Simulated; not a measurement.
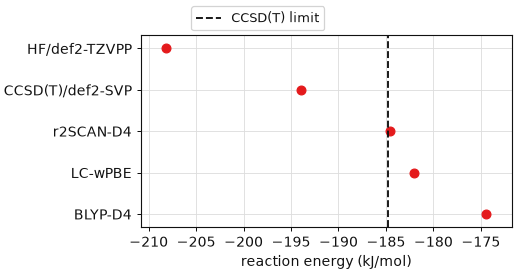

Electronic reaction energy of CH₄AlClO (O[CH2][AlH][Cl]) + HCl (Cl) → AlHCl₂ ([Cl][AlH][Cl]) + CH₄O (CO) (SMILES in brackets) at several levels (functionals in def2-TZVPP unless a basis is named), isolated molecules at PBE0-D4 triple-zeta geometries, minima by their frequencies, no zero-point or thermal terms. The line is frozen-core CCSD(T) at the basis limit (MP2 extrapolated from triple and quadruple zeta, plus CCSD(T) less MP2 in a smaller set). No dispersion term is added to LC-wPBE. The distance of CCSD(T)/def2-SVP to the limit includes basis error.

What range do the values span, the line included?

Answer. From −208.2 kJ/mol (HF/def2-TZVPP) to −174.4 kJ/mol (BLYP-D4).

What do zero-point energy and temperature add?

Answer. Zero-point change 13.8 kJ/mol; at 298.15 K and 1 bar the CCSD(T) limit plus thermal terms gives an enthalpy of reaction of −174.0 and a free energy of −174.5 kJ/mol (harmonic PBE0-D4 modes, ideal gas).

Caveats: one conformer of each flexible molecule.
